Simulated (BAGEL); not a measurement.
# UHF/STO-3G (density fitting with cc-pvqz-jkfit) run of CH2N (SMILES C=[N])

What is the vertical ionisation energy of CH2N at UHF/STO-3G (density fitting with cc-pvqz-jkfit)? 

The results are computed with BAGEL 1.2.2.

2 further runs of the same task are left out: 2 that didn't finish.

**1. Starting point**

CH2N has 4 atoms, charge 0, and is taken as a doublet. SMILES: `C=[N]`. The coordinates come from a PBE0-D4/def2-TZVP relaxation.

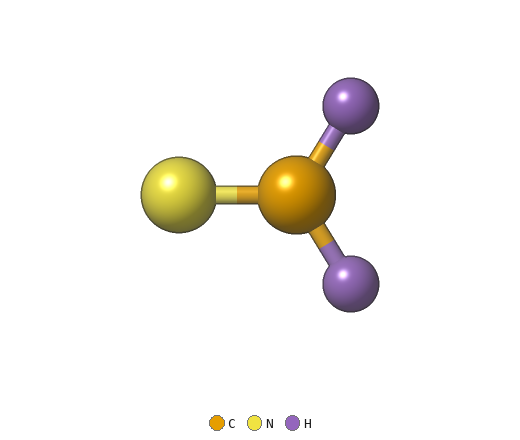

Viewed from a chosen angle; carbon amber, nitrogen yellow, hydrogen purple.

**2. A single-point energy at UHF/STO-3G (density fitting with cc-pvqz-jkfit)**

The input, input.json:

```json
{ "bagel" : [

{
  "title" : "molecule",
  "basis" : "sto-3g",
  "df_basis" : "cc-pvqz-jkfit",
  "angstrom" : true,
  "geometry" : [
    { "atom" : "C", "xyz" : [      -0.013600,      -0.011010,      -0.014470 ] },
    { "atom" : "N", "xyz" : [       0.727340,       0.588370,       0.773760 ] },
    { "atom" : "H", "xyz" : [      -0.870960,       0.487800,      -0.486820 ] },
    { "atom" : "H", "xyz" : [       0.157230,      -1.065160,      -0.272460 ] }
  ]
},

{ "title" : "uhf", "nopen" : 1 },

{ "title" : "print", "file" : "orbitals.molden", "orbitals" : true }

]}
```

Command:

```console
$ BAGEL_NUM_THREADS=1 BAGEL input.json > input.out
```

The program printed:

```text
* using 1 threads per process

  ===============================================================
  ===============================================================

  *** Geometry ***

  { "atom" : "C", "xyz" : [     -0.025700,     -0.020806,     -0.027344 ] },
  { "atom" : "N", "xyz" : [      1.374473,      1.111858,      1.462194 ] },
  { "atom" : "H", "xyz" : [     -1.645876,      0.921808,     -0.919956 ] },
  { "atom" : "H", "xyz" : [      0.297122,     -2.012861,     -0.514875 ] },

  Number of auxiliary basis functions:      314

  Since a DF basis is specified, we compute 2- and 3-index integrals:
    o Being stored without compression. Storage requirement is 0.000 GB

  Number of basis functions:       12
  Number of electrons      :       15

    * METHOD: MOLECULE                             0.05

  *** Open-shell HF ***

  === Nuclear Repulsion ===
    27.6681702218

      * DIIS with orbital gradients will be used.

  === UHF iteration (sto-3g) ===
      0        -92.15066628          0.08784589           0.00
      1        -92.21010766          0.04576107           0.00
      2        -92.22781997          0.02566226           0.00
      3        -92.23426053          0.00289499           0.00
      4        -92.23602709          0.00028931           0.00
      5        -92.23741282          0.00006350           0.00
      6        -92.23869321          0.00004439           0.00
      7        -92.23905177          0.00004471           0.00
      8        -92.23983657          0.00004671           0.00
      9        -92.23764475          0.00005723           0.00
     10        -92.24340018          0.00013891           0.00
     11        -92.24281909          0.00012503           0.00
     12        -92.24238907          0.00011092           0.00
     13        -92.24161872          0.00008571           0.00
     14        -92.24174161          0.00007311           0.00
     15        -92.24472307          0.00009358           0.00
     16        -92.24416251          0.00009103           0.00
     17        -92.24470861          0.00002252           0.00
     18        -92.24470595          0.00000446           0.00
     19        -92.24471053          0.00001448           0.00
     20        -92.24472703          0.00000066           0.00
     21        -92.24472707          0.00000015           0.00
     22        -92.24472707          0.00000028           0.00
     23        -92.24472709          0.00000009           0.00
     24        -92.24472709          0.00000003           0.00
     25        -92.24472709          0.00000001           0.00
     26        -92.24472709          0.00000001           0.00
     27        -92.24472709          0.00000000           0.00
    * SCF iteration converged.

    * S^2 (UHF) is 1.0597

    * Permanent dipole moment:
           (    0.420868,     0.340460,     0.447730) a.u.

    * METHOD: UHF                                  0.10

    * METHOD: PRINT                                0.00

  ===============================================================
```

Run time: 0.28 s. Hardware: 1 thread of Arm Neoverse V1, shared host.

**3. The singlet cation at the same level**

The input, hf.json:

```json
{ "bagel" : [

{
  "title" : "molecule",
  "basis" : "sto-3g",
  "df_basis" : "cc-pvqz-jkfit",
  "angstrom" : true,
  "geometry" : [
    { "atom" : "C", "xyz" : [      -0.013600,      -0.011010,      -0.014470 ] },
    { "atom" : "N", "xyz" : [       0.727340,       0.588370,       0.773760 ] },
    { "atom" : "H", "xyz" : [      -0.870960,       0.487800,      -0.486820 ] },
    { "atom" : "H", "xyz" : [       0.157230,      -1.065160,      -0.272460 ] }
  ]
},

{
  "title" : "hf",
  "charge" : 1
},

{
  "title" : "print",
  "file" : "orbitals.molden",
  "orbitals" : true
}

]}
```

Command:

```console
$ BAGEL_NUM_THREADS=1 BAGEL hf.json > hf.out
```

The program printed:

```text
* using 1 threads per process

  ===============================================================
  ===============================================================

  *** Geometry ***

  { "atom" : "C", "xyz" : [     -0.025700,     -0.020806,     -0.027344 ] },
  { "atom" : "N", "xyz" : [      1.374473,      1.111858,      1.462194 ] },
  { "atom" : "H", "xyz" : [     -1.645876,      0.921808,     -0.919956 ] },
  { "atom" : "H", "xyz" : [      0.297122,     -2.012861,     -0.514875 ] },

  Number of auxiliary basis functions:      314

  Since a DF basis is specified, we compute 2- and 3-index integrals:
    o Being stored without compression. Storage requirement is 0.000 GB

  Number of basis functions:       12
  Number of electrons      :       15

    * METHOD: MOLECULE                             0.05

  *** RHF ***

  === Nuclear Repulsion ===
    27.6681702218

      * DIIS with orbital gradients will be used.

  === RHF iteration (sto-3g) ===
      0        -91.86942352          0.02734305           0.00
      1        -91.89701811          0.01213535           0.00
      2        -91.90255239          0.00532404           0.00
      3        -91.90378610          0.00154504           0.00
      4        -91.90397043          0.00027470           0.00
      5        -91.90397881          0.00005909           0.00
      6        -91.90397920          0.00001095           0.00
      7        -91.90397921          0.00000095           0.00
      8        -91.90397921          0.00000027           0.00
      9        -91.90397921          0.00000002           0.00
     10        -91.90397921          0.00000001           0.00
    * SCF iteration converged.

    * Permanent dipole moment:
           (    0.590054,     0.477310,     0.627710) a.u.

    * METHOD: HF                                   0.04

    * METHOD: PRINT                                0.00

  ===============================================================
```

Run time: 0.22 s. Hardware: 1 thread of Arm Neoverse V1, shared host.

**4. Results**

Level: UHF/STO-3G (density fitting with cc-pvqz-jkfit).

| quantity | value |
| --- | --- |
| doublet CH2N: total energy | -92.24473 Eh |
| doublet CH2N: dipole moment | 1.79 D |
| doublet CH2N: ⟨S²⟩ | 1.060 |
| singlet cation: total energy | -91.90398 Eh |
| singlet cation: HOMO energy | -23.16 eV |
| singlet cation: LUMO energy | -7.18 eV |
| singlet cation: HOMO–LUMO gap | 15.98 eV |
| vertical ionisation energy (to the singlet cation) | 9.272 eV |

**Reading.** The vertical ionisation energy comes to 9.27 eV (214 kcal/mol). Only the singlet of the ionised species was computed; a triplet could lie lower. In a minimal basis such a difference can be off by several eV, whatever the method. ⟨S²⟩ (doublet CH2N) is 1.06 where a pure doublet has 0.75: the reference is spin-contaminated.
